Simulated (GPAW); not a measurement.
# The band structure of GaAs

A single layer of GaAs with a hexagonal cell, 0.6 Å from its lowest to its highest nuclei, with a = 3.972 Å in the plane. These bands were computed with LDA in GPAW (a plane-wave cutoff of 450 eV). Dots are the computed points. Zero is the top of the valence band.

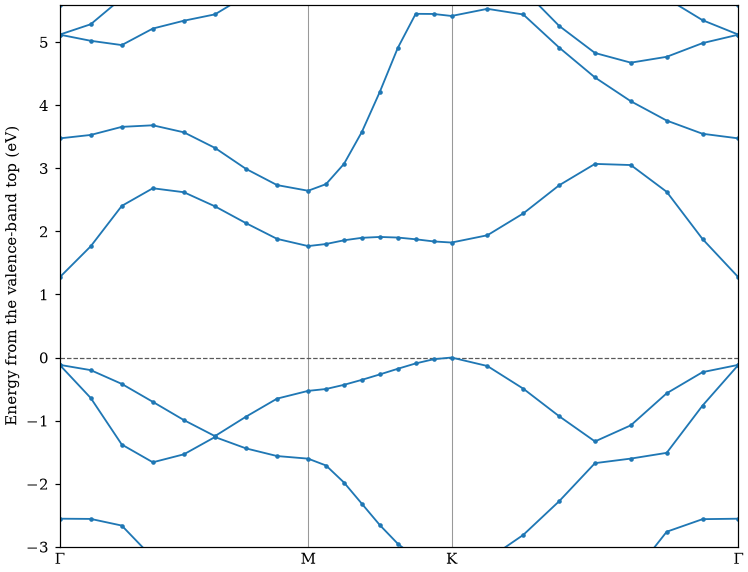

**Where on the path does the valence band peak?** At K.

**Where is the bottom of the conduction band?** At Γ.

**Is the gap on this path direct, and how large is it?** Indirect, 1.27 eV; the smallest vertical gap is 1.39 eV.

LDA as a rule gives too small a gap, so the measured one is probably larger. Spin–orbit coupling isn't included.

Wall times in the study that this comes from, which may hold more runs than are used here (GPAW, LDA, GaAs, 2 atoms, cutoff 450 eV), all on 4 MPI ranks of Arm Neoverse V1, shared host:

| run | k-mesh | wall time |
| --- | --- | --- |
| SCF | 9×9×1 | 4.3 s |
| bands | – | 5.8 s |

Each time is that of one step. Some steps read the files of earlier runs, which need not all be listed here.
